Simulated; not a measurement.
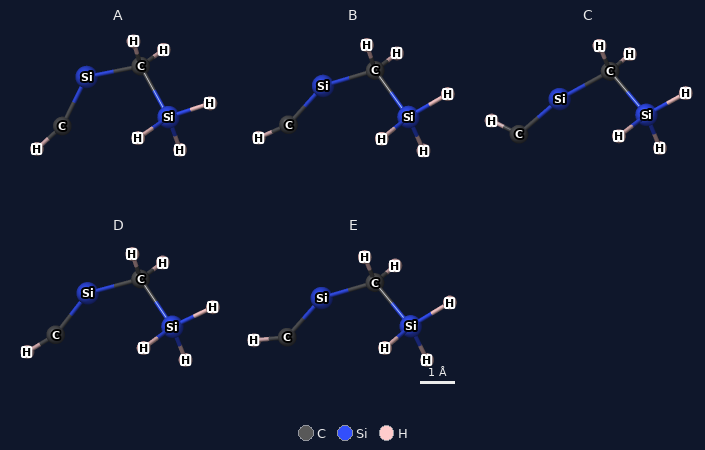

5 geometries from one relaxation of C$_{2}$H$_{6}$Si$_{2}$, in shuffled order. A ball-and-stick model, seen at a tilt.

The run was meant to prepare an end point of a later path (torsion) calculation, from a guessed geometry; whether the relaxed structure still is that end point isn't judged here.

These are results of RHF/def2-SVP, not measurements. (no spin polarisation; force threshold 0.015 eV/Å; at most 40 steps)

Put them in the order of the run, from the start to the converged end.

Answer. C, E, B, D, A. They are steps 0, 2, 4, 5, 11, at +0.787 eV, +0.275 eV, +0.055 eV, +0.028 eV relative to the last. After 10 accepted moves (11 points after the start) the energy has fallen by 0.787 eV. The largest force component goes from 3.3 to 0.012 eV/Å. The line search rejected the trial step at point 9 of the run, counted from 0. The largest move after the best rigid fit is that of an H atom, 1.06 Å. By element the largest moves are H 1.06 Å, Si 0.69 Å, C 0.51 Å. Among the contacts that change: C–Si 1.700 → 1.645 Å, H–Si 1.465 → 1.485 Å, C–Si 1.910 → 1.896 Å, C–H 1.086 → 1.076 Å. Among the angles between lasting bonds that change: C–Si–C 167.8° → 126.0°, Si–C–H 119.0° → 156.0°, Si–C–Si 110.3° → 115.8°.

The run behind this (10 atoms in its input) took 14 s on one thread of AMD EPYC 9R45 (Zen 5), with a peak memory of 0.18 GiB. Command: `dft run input.yaml --threads 1 --pin off --max-ram 2048MiB --backend cpu --events-out ev --progress --plain --runs-dir out`. The host was shared with other jobs. The program was a development build.
